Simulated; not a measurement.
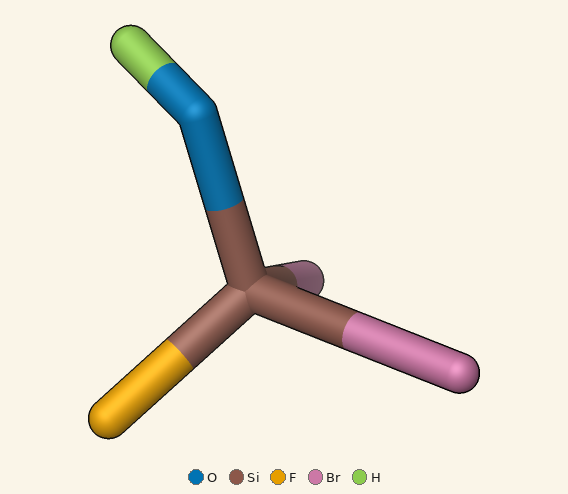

The structure as it stands in the input.

The calculation was set up as follows.

```yaml
crystal:
  periodic: [false, false, false]
  atoms:
    - {symbol: O, position_ang: [-0.410982, 0.267210, 1.241342]}
    - {symbol: Si, position_ang: [0.224575, 0.040890, -0.225123]}
    - {symbol: F, position_ang: [1.605330, -0.722339, -0.132222]}
    - {symbol: Br, position_ang: [-1.088434, -1.189644, -1.482303]}
    - {symbol: Br, position_ang: [0.592850, 2.000016, -1.102145]}
    - {symbol: H, position_ang: [-0.881240, -0.460232, 1.654349]}
basis:
  gaussian: {orbitals: "6-31G*"}
hamiltonian: {xc: {name: revPBE}}
md: {timestep: 0.5 fs, n_steps: 30, ensemble: nvt_langevin, temperature: 500, initial_velocities: maxwell_boltzmann, friction: 0.01, seed: 903}
```

Command:

```sh
dft run in.yaml --threads 4 --pin off --events-out ev --progress --plain --max-ram 10444MiB
```

What the program printed (its end):

```
mean field -152723.44311273 eV, -5612.4830147249 hartree, gradient 1.7e-5 eV, S^2 0.000000; 1 other end points of the search recorded, 0 dependent functions left out
the calculation of the forces begins
reference -152723.44315413 eV, -5612.4830162465 hartree; 51, 51 occupied and 70, 70 virtual orbitals, 1217 factors
md step    30: t =    15.00 fs  T =   256.3 K  F+E_penalty+E_count = -152723.44311273 eV  E_kin = 0.198746 eV  (28 SCF iters)
Total energy: -152723.44315413 eV, -5612.4830162465 hartree
Atom 0 at    -0.626452     0.322010     1.265127 Å, force     1.559348     0.526928    -1.644088 eV/Å
Atom 1 at     0.210128     0.012086    -0.210944 Å, force     0.236532     0.302680     1.499933 eV/Å
Atom 2 at     1.643119    -0.809185    -0.152699 Å, force    -0.877689     0.526981     0.409957 eV/Å
Atom 3 at    -1.083293    -1.177041    -1.473257 Å, force    -0.665998    -0.702418    -0.712483 eV/Å
Atom 4 at     0.602102     1.989901    -1.084107 Å, force     0.097476     0.264728    -0.027404 eV/Å
Atom 5 at    -0.916804    -0.483588     1.695884 Å, force    -0.349670    -0.918900     0.474085 eV/Å
Dipole moment:    -0.172862    -0.231030     0.195881 e Å
```

Self-consistency was reached.

Run time: the run behind this (6 atoms in its input) took 34 s of wall time on 4 threads of Arm Neoverse V2. The host was shared, so the time is rough. The program was a development build.
